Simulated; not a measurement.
# Bands of WSe₂ along high-symmetry lines

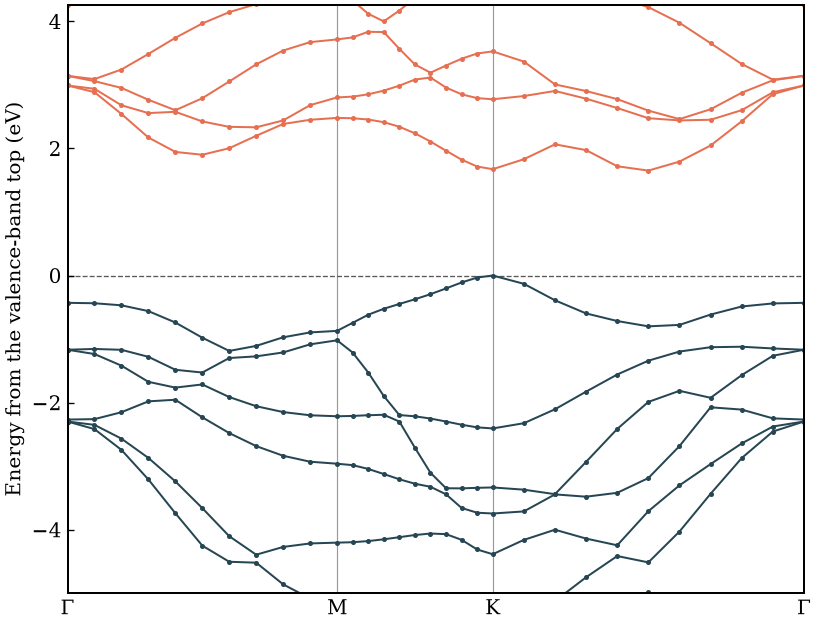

A single layer of WSe₂ with a hexagonal cell, 3.4 Å from its lowest to its highest nuclei; a = 3.285 Å in the plane. These bands were taken from a PBE calculation by the program (a plane-wave cutoff of 420 eV and 6 × 6 × 1 k-points). Dots are the computed points. Zero is the top of the valence band.

Along this path the valence-band top lies at K and the conduction-band bottom between K and Γ (about 50 % of the way from K). The gap between them is 1.65 eV and indirect; the smallest vertical gap is 1.67 eV, at K. Gaps from PBE tend to fall short of measured ones, often by a third or more. Spin–orbit coupling is left out.

| point | highest filled (eV) | lowest empty (eV) | difference (eV) |
| --- | --- | --- | --- |
| Γ | −0.43 | 2.99 | 3.42 |
| M | −0.87 | 2.48 | 3.35 |
| K | 0.00 | 1.67 | 1.67 |

The run (SCF and bands, PBE, WSe2, 3 atoms, k-mesh 6×6×1, cutoff 420 eV) took 20 s on 1 × NVIDIA H100 80GB HBM3 (shared by up to 6 runs) with 3 threads of AMD EPYC 7R13 (Zen 3), shared host.
